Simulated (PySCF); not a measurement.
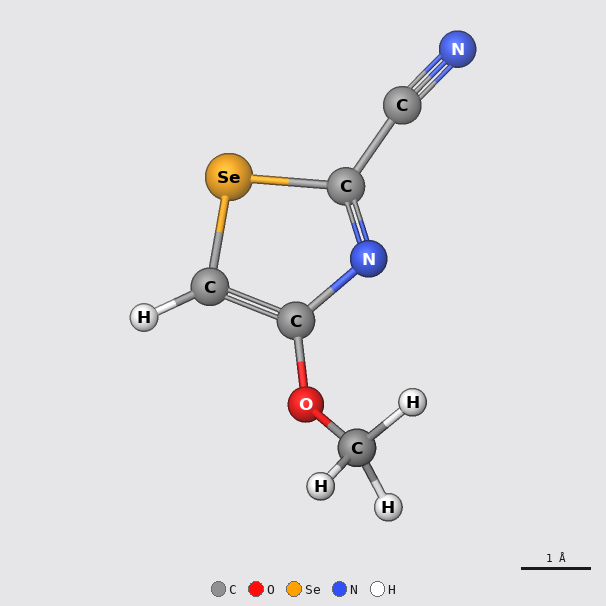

The picture shows a molecular structure as a ball-and-stick model. Double and triple bonds are drawn as two and three sticks.

Geometry: a frame of a GFN2-xTB molecular-dynamics simulation, not a minimum.

Give the formula.

C₅H₄N₂OSe, 13 atoms: 5 carbon, 4 hydrogen, 2 nitrogen, 1 oxygen and 1 selenium.

Does it have rings?

Independent rings (smallest set): 1 of 5 members, 1 of them aromatic.

How many bonds of each kind are drawn?

4 C–H, 3 C–N, 2 C–O, 2 C–C, 2 C–Se.

Name some functional groups or characteristic bonds that it holds.

Among them: ether, nitrile.

What is its SMILES?

COc1c[se]c(C#N)n1

The PBE0/pcSseg-1 NMR shielding run behind this (13 atoms in its input) needed 69 s on one thread (processor not recorded).
